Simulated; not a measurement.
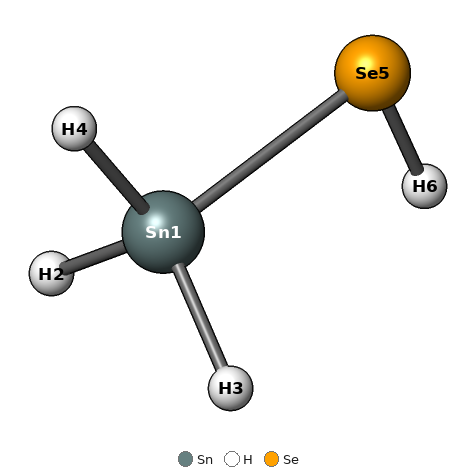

Sticks follow a distance rule. Harmonic vibrations computed with RKS PBE0-D4/def2-TZVP, core potentials on Sn at a stationary point of the same level.

Question: How many imaginary frequencies does it have?

Answer: A minimum: no imaginary frequency, and the lowest mode lies at 106 cm⁻¹.

Question: How many vibrational modes are there, and where do they lie?

Answer: 12 modes: 106, 244, 407, 451, 648, 686, 711, 720, 1949, 1949, 1968, 2443 cm⁻¹.

Cost: the PBE0-D4/def2-TZVP vibrational analysis behind this (6 atoms in its input) took 23 s of wall time on 4 threads of Intel Xeon 6975P-C. The host was shared, and the program was a development build.
